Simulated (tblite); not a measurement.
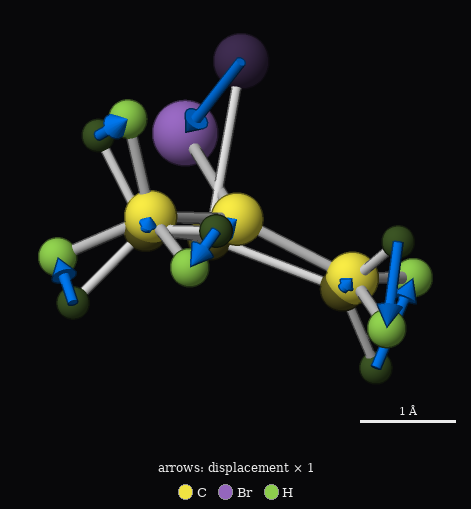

A relaxation of C3H5Br (charge +1, multiplicity 2). The starting structure is drawn faded, the final one solid; blue arrows show the displacements, at their true length. The two geometries are superimposed by the best rigid fit.

The picture is a ball-and-stick view, seen at a tilt.

Method: GFN2-xTB geometry optimisation, gas phase in tblite 0.8.0. 

> Describe the change and its energy.

The Br atom moves most after the best rigid fit: 1.22 Å. By element the largest moves are Br 1.22 Å, H 1.05 Å, C 0.49 Å. Near-neighbour distances that change, for instance: C–C 1.516 → 1.364 Å, C–C 1.529 → 1.460 Å, Br–C 1.955 → 1.910 Å, C–H 1.108 → 1.097 Å. Among the angles between lasting bonds that change: C–C–C 106.4° → 125.1°, C–C–Br 102.8° → 117.2°, C–C–Br 104.4° → 117.7°. Over 80 geometry steps the energy falls by 284.4 kJ/mol. The run took 0.45 s on 1 thread of Arm Neoverse N1, with other jobs on the host.
